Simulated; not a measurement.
# The potential step between two gates: 2H-WS2 under Sc2COS MXene, AC

Two oppositely charged gates put a neutral stack in a displacement field D. The voltage between them is D/ε₀ times an electrical distance, shorter than the real one because the stack screens.

Set-up. Plane waves with PAW datasets (the program's set soft_2), PBE-D3(BJ); isolated slab, charged sheets 6 Å from the outer atoms behind model barriers, atoms held. Voltages count from the uncharged case.

```
  run  D/ε₀ (V/nm)  step in an electron's potential, upper less lower gate (eV)
run 1       −1.810                                                       −1.953
run 2        0.000                                                        0.000
run 3        0.905                                                        0.980
run 4        1.810                                                        1.962
run 5        2.714                                                        2.946
run 6        3.619                                                            ?
```

Q: Estimate the withheld value from the rows shown.

A least-squares line through the 5 rows shown has slope 1.0828 and intercept 0.0033; no row lies more than 0.004 eV off it. The size of the slope, 1.083 nm, is the electrical distance; the sheets are 2.332 nm apart, and screening reaches beyond the outer atoms. At 3.619 it gives 1.0828 × 3.619 + 0.0033 = 3.922 eV, beyond the rows fitted. Rounding and scatter of the rows alone allow about ±0.005 eV there.

The run itself gives 3.931 eV: a miss of +0.009 eV, or 0.2 % of the value. Screening stays linear to within 1 % over this range.

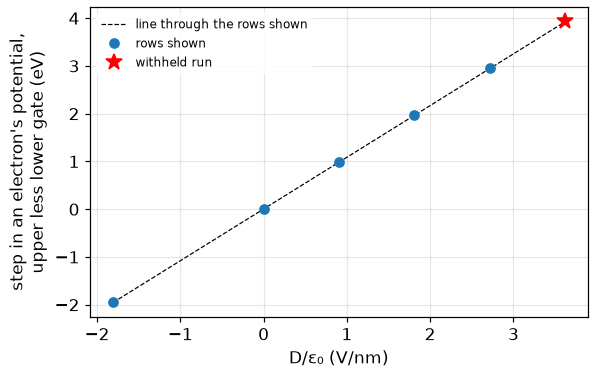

The fit and the withheld run.

**Limits.** The gates are model sheets, not atoms. Spin-orbit coupling is left out, which changes the bands of elements this heavy.

Wall times in the study that this comes from, which may hold more runs than are used here (PBE-D3(BJ), Sc2WCS3O, 8 atoms, cutoff 420 eV), all on 4 threads of AMD EPYC 7R13 (Zen 3), shared host:

| run | k-mesh | runs | wall time |
| --- | --- | --- | --- |
| cell relaxation | 12×12×1 | 1 | 87 s |
| SCF, bands and DOS | 30×30×1 | 3 | 76 s to 1.7 min each |
| SCF and bands | 30×30×1 | 3 | 99 s to 1.8 min each |

[Logs are printed without paths, hosts, clocks, repeated set-up lines and the standing remarks that a program may print on its own settings, such as how far it seeks lower states.]
